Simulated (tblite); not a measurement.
# C3H13B2NSi: saddle-point search

C3H13B2NSi, SMILES BN(BCC)[SiH2]C, computed with GFN2-xTB saddle search (eigenvector following) and harmonic vibrations, gas phase (tblite 0.8.0).

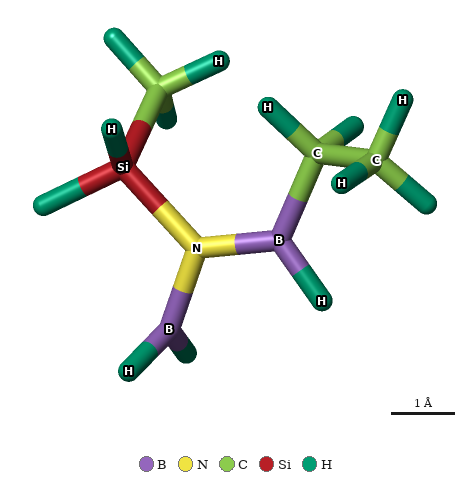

Figure 1. The starting structure (stick view, seen at a tilt).

**Input**
```
{"job": {"xc": "GFN2-xTB", "basis": "xTB", "kind": "saddle"}, "charge": 0, "multiplicity": 1}
B     -0.450567    -2.451718     0.870967
N     -0.241895    -1.068317     0.525413
B      0.832351    -0.742227    -0.317924
C      1.135127     0.749788    -0.778158
C      2.626864     1.077479    -0.882253
Si    -1.383716     0.070005     1.228336
C     -2.442532     0.823854    -0.157613
H     -1.019493    -3.159271     0.127744
H     -0.061575    -2.858963     1.899967
H      1.517554    -1.618496    -0.707811
H      0.692920     0.888542    -1.771265
H      0.663635     1.490251    -0.127288
H      3.101151     1.004340     0.094196
H      2.779334     2.087394    -1.261545
H      3.124482     0.380884    -1.553205
H     -2.241331    -0.689260     2.151394
H     -0.640009     1.081050     1.993528
H     -1.834732     1.360513    -0.879785
H     -3.171249     1.521336     0.243924
H     -2.986319     0.052816    -0.698621
```

The first line tells a small driver script what to run in tblite; the rest is the geometry in Å.

Machine: 1 CPU thread, shared host.

Launched with:
```bash
OMP_NUM_THREADS=1 python <driver script> task.json out
```

**Log**
```
step      E/eV     max force
  0    -550.36361   0.0582
  1    -550.35647   0.0977
  2    -550.35360   0.1762
  3    -550.35539   0.0334
  4    -550.35529   0.0216
  5    -550.35530   0.0024
lowest wavenumbers (cm-1): -311.3 33.3 71.0 104.9 111.0 131.8
```

**Trajectory as extended XYZ (Å, eV, eV/Å), 6 frames, from step=0 to step=5**
```
20
Properties=species:S:1:pos:R:3:forces:R:3 step=0 energy=-550.36361
B    -0.4506   -2.4517    0.8710    0.0040  -0.0080   0.0110
N    -0.2419   -1.0683    0.5254    0.0040   0.0060  -0.0080
B     0.8324   -0.7422   -0.3179   -0.0260  -0.0150  -0.0080
C     1.1351    0.7498   -0.7782   -0.0050   0.0010  -0.0100
C     2.6269    1.0775   -0.8823   -0.0030   0.0000  -0.0070
Si   -1.3837    0.0700    1.2283    0.0060   0.0140  -0.0010
C    -2.4425    0.8239   -0.1576   -0.0050  -0.0030   0.0080
H    -1.0195   -3.1593    0.1277    0.0490  -0.0160  -0.0270
H    -0.0616   -2.8590    1.9000   -0.0410   0.0210   0.0320
H     1.5176   -1.6185   -0.7078   -0.0010   0.0050  -0.0080
H     0.6929    0.8885   -1.7713    0.0050   0.0080   0.0080
H     0.6636    1.4903   -0.1273   -0.0050  -0.0060  -0.0010
H     3.1012    1.0043    0.0942    0.0030  -0.0030  -0.0040
H     2.7793    2.0874   -1.2615    0.0130  -0.0010   0.0050
H     3.1245    0.3809   -1.5532    0.0030   0.0010   0.0040
H    -2.2413   -0.6893    2.1514    0.0010  -0.0060   0.0010
H    -0.6400    1.0811    1.9935    0.0010  -0.0060  -0.0070
H    -1.8347    1.3605   -0.8798   -0.0040   0.0020   0.0030
H    -3.1712    1.5213    0.2439    0.0050  -0.0030   0.0070
H    -2.9863    0.0528   -0.6986   -0.0020   0.0100   0.0040
20
Properties=species:S:1:pos:R:3:forces:R:3 step=1 energy=-550.35647
B    -0.4420   -2.4494    0.8755   -0.0050  -0.0540   0.0180
N    -0.2386   -1.0668    0.5189   -0.0050  -0.0190   0.0060
B     0.8352   -0.7435   -0.3240   -0.0020  -0.0020  -0.0090
C     1.1372    0.7471   -0.7910    0.0000   0.0020  -0.0060
C     2.6309    1.0755   -0.8693   -0.0030  -0.0010  -0.0010
Si   -1.3884    0.0664    1.2155   -0.0040   0.0080   0.0010
C    -2.4568    0.8289   -0.1578   -0.0040  -0.0010   0.0030
H    -1.0899   -3.1425    0.1786    0.0740   0.0370   0.0520
H     0.0328   -2.8677    1.8681   -0.0610   0.0290  -0.0690
H     1.5230   -1.6201   -0.7091   -0.0020   0.0030  -0.0030
H     0.7124    0.8823   -1.7919    0.0040   0.0030   0.0080
H     0.6529    1.4884   -0.1503    0.0010  -0.0050  -0.0030
H     3.0890    0.9981    0.1147   -0.0020  -0.0010  -0.0060
H     2.7914    2.0867   -1.2419    0.0040  -0.0020   0.0030
H     3.1398    0.3809   -1.5340   -0.0010   0.0010   0.0040
H    -2.2403   -0.6994    2.1394    0.0010  -0.0010   0.0000
H    -0.6450    1.0761    1.9823    0.0010  -0.0020  -0.0030
H    -1.8545    1.3636   -0.8861   -0.0020   0.0010   0.0020
H    -3.1744    1.5306    0.2566    0.0050  -0.0040   0.0010
H    -3.0146    0.0647   -0.6942    0.0010   0.0060   0.0040
20
Properties=species:S:1:pos:R:3:forces:R:3 step=2 energy=-550.35360
B    -0.4374   -2.4470    0.8681   -0.0160  -0.0990   0.0200
N    -0.2336   -1.0651    0.5074   -0.0120  -0.0340   0.0140
B     0.8393   -0.7463   -0.3375    0.0120   0.0060  -0.0120
C     1.1402    0.7399   -0.8198    0.0120   0.0270  -0.0180
C     2.6356    1.0780   -0.8395   -0.0160  -0.0220   0.0140
Si   -1.3836    0.0675    1.2040   -0.0180   0.0090   0.0010
C    -2.4792    0.8304   -0.1478   -0.0230  -0.0020  -0.0190
H    -1.1620   -3.1181    0.2210    0.1050   0.0810   0.1160
H     0.1150   -2.8860    1.8141   -0.0850   0.0370  -0.1450
H     1.5288   -1.6246   -0.7164   -0.0020   0.0040   0.0010
H     0.7568    0.8549   -1.8415    0.0240  -0.0010   0.0560
H     0.6221    1.4872   -0.2112    0.0300  -0.0300  -0.0300
H     3.0530    1.0134    0.1649   -0.0220   0.0020  -0.0490
H     2.8057    2.0863   -1.2156   -0.0010  -0.0020   0.0040
H     3.1773    0.3797   -1.4757   -0.0280   0.0220   0.0290
H    -2.2182   -0.6975    2.1451    0.0030   0.0040  -0.0030
H    -0.6295    1.0801    1.9563    0.0000   0.0000  -0.0020
H    -1.8897    1.3408   -0.9050   -0.0230  -0.0120   0.0220
H    -3.1662    1.5547    0.2823    0.0260  -0.0250  -0.0240
H    -3.0745    0.0718   -0.6534    0.0310   0.0350   0.0240
20
Properties=species:S:1:pos:R:3:forces:R:3 step=3 energy=-550.35539
B    -0.4388   -2.4512    0.8802   -0.0010  -0.0170   0.0060
N    -0.2376   -1.0681    0.5239   -0.0020  -0.0070   0.0030
B     0.8432   -0.7425   -0.3093    0.0000   0.0000  -0.0030
C     1.1402    0.7479   -0.7806    0.0020   0.0010  -0.0030
C     2.6329    1.0746   -0.8798   -0.0010  -0.0020   0.0010
Si   -1.3986    0.0609    1.2084   -0.0010   0.0020   0.0000
C    -2.4591    0.8339   -0.1648    0.0000   0.0000   0.0000
H    -1.1152   -3.1349    0.2058    0.0250   0.0110   0.0180
H     0.0668   -2.8789    1.8502   -0.0210   0.0100  -0.0240
H     1.5389   -1.6170   -0.6850   -0.0020   0.0020  -0.0010
H     0.7010    0.8854   -1.7749    0.0030   0.0010   0.0040
H     0.6650    1.4882   -0.1320    0.0010  -0.0020  -0.0020
H     3.1058    0.9916    0.0968   -0.0030   0.0000  -0.0050
H     2.7900    2.0873   -1.2498    0.0010  -0.0010   0.0010
H     3.1307    0.3823   -1.5552   -0.0020   0.0020   0.0030
H    -2.2566   -0.7103    2.1225    0.0010   0.0010  -0.0010
H    -0.6614    1.0674    1.9854    0.0000  -0.0010  -0.0010
H    -1.8539    1.3764   -0.8849   -0.0010  -0.0010   0.0020
H    -3.1782    1.5315    0.2537    0.0010  -0.0010   0.0000
H    -3.0149    0.0755   -0.7109    0.0020   0.0020   0.0020
20
Properties=species:S:1:pos:R:3:forces:R:3 step=4 energy=-550.35529
B    -0.4367   -2.4515    0.8822   -0.0010  -0.0110   0.0030
N    -0.2371   -1.0683    0.5255   -0.0020  -0.0050   0.0030
B     0.8447   -0.7422   -0.3062    0.0020   0.0010  -0.0010
C     1.1402    0.7480   -0.7790    0.0000  -0.0010   0.0000
C     2.6328    1.0740   -0.8807    0.0000   0.0000   0.0000
Si   -1.4015    0.0596    1.2058   -0.0010   0.0010   0.0000
C    -2.4596    0.8357   -0.1673    0.0000   0.0000  -0.0010
H    -1.1312   -3.1301    0.2219    0.0100   0.0090   0.0140
H     0.0887   -2.8846    1.8386   -0.0090   0.0050  -0.0190
H     1.5416   -1.6163   -0.6804    0.0000   0.0000   0.0000
H     0.6994    0.8859   -1.7722    0.0000   0.0000   0.0000
H     0.6665    1.4882   -0.1294    0.0000   0.0000   0.0000
H     3.1075    0.9888    0.0945    0.0000   0.0000   0.0000
H     2.7900    2.0872   -1.2492    0.0000   0.0000   0.0000
H     3.1286    0.3826   -1.5583    0.0000   0.0000   0.0000
H    -2.2609   -0.7128    2.1176    0.0000   0.0000   0.0000
H    -0.6658    1.0650    1.9857    0.0000   0.0000   0.0000
H    -1.8534    1.3808   -0.8846   -0.0010  -0.0010   0.0000
H    -3.1798    1.5315    0.2522    0.0000   0.0000   0.0000
H    -3.0140    0.0787   -0.7167    0.0000   0.0000   0.0000
20
Properties=species:S:1:pos:R:3:forces:R:3 step=5 energy=-550.35530
B    -0.4356   -2.4515    0.8829    0.0000   0.0010   0.0000
N    -0.2376   -1.0684    0.5251    0.0000   0.0000   0.0000
B     0.8432   -0.7423   -0.3081    0.0000   0.0000   0.0000
C     1.1394    0.7480   -0.7799    0.0000   0.0000   0.0000
C     2.6322    1.0734   -0.8800    0.0000   0.0000   0.0000
Si   -1.4013    0.0598    1.2062    0.0000   0.0000   0.0000
C    -2.4589    0.8362   -0.1671    0.0000   0.0000   0.0000
H    -1.1260   -3.1323    0.2222   -0.0020  -0.0010  -0.0010
H     0.0871   -2.8824    1.8407    0.0010   0.0000   0.0010
H     1.5392   -1.6165   -0.6836    0.0000   0.0000   0.0000
H     0.6995    0.8866   -1.7735    0.0000   0.0000   0.0000
H     0.6655    1.4880   -0.1303    0.0000   0.0000   0.0000
H     3.1060    0.9872    0.0956    0.0000   0.0000   0.0000
H     2.7902    2.0869   -1.2475    0.0000   0.0000   0.0000
H     3.1283    0.3823   -1.5577    0.0000   0.0000   0.0000
H    -2.2609   -0.7125    2.1176    0.0000   0.0000   0.0000
H    -0.6654    1.0650    1.9862    0.0000   0.0000   0.0000
H    -1.8527    1.3823   -0.8835    0.0000  -0.0010   0.0010
H    -3.1800    1.5311    0.2523    0.0000   0.0000   0.0000
H    -3.0123    0.0792   -0.7175    0.0000   0.0000   0.0000
```

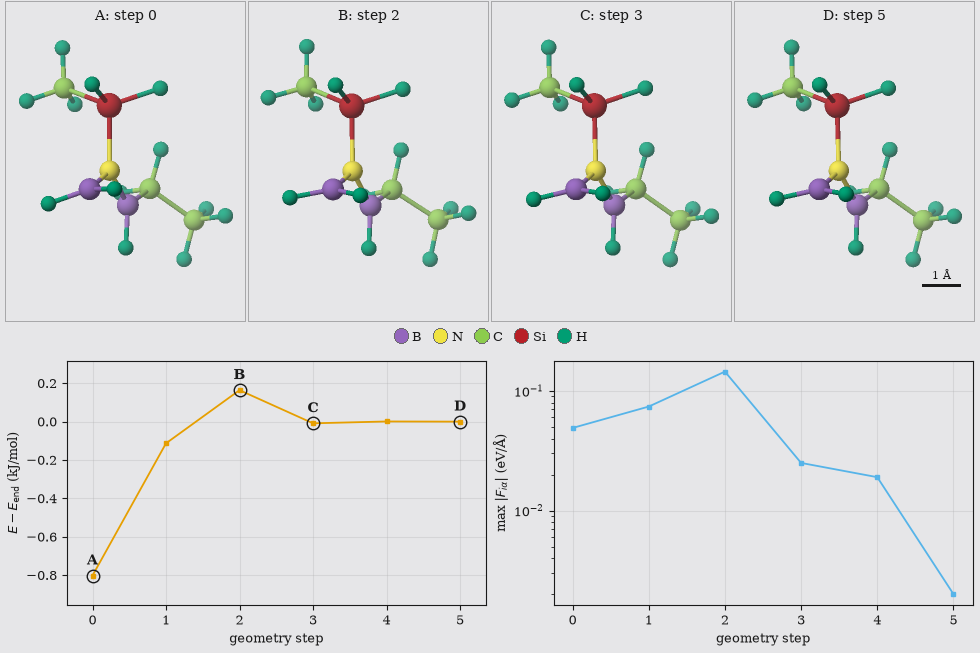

Figure 2. Frames of the saddle-point search (ball-and-stick view, seen at a tilt) above the curves, on which the letters mark them (steps are counted from 0).

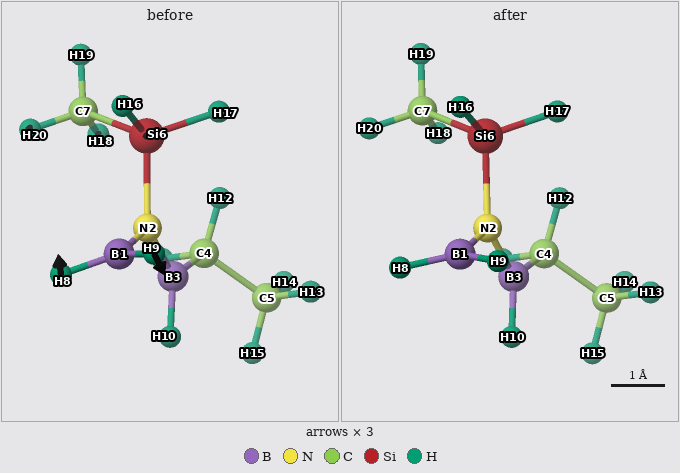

Figure 3. Before (left) and after (right) the saddle-point search, at one scale (ball-and-stick view, seen at a tilt). The black arrows give the displacements, magnified 3 times. The energy rises by 0.80 kJ/mol in 5 geometry steps. Largest force component: 0.049 eV/Å at the start, 0.002 eV/Å at the end. The atom that moves furthest after the best rigid fit is H9 (0.16 Å). Largest moves by element: H 0.16 Å, Si 0.03 Å, C 0.02 Å, B 0.02 Å. N stays in place. (Atoms are counted from 1 in the order of the input.)

**Results in brief**

| quantity | value |
| --- | --- |
| outcome | converged |
| total energy | −550.3553 eV |
| point group | C1 |
| wall time | 4.4 s |
| peak memory | 0.2 GiB |

Hardware: one thread of Arm Neoverse V1. The machine was shared with other jobs.
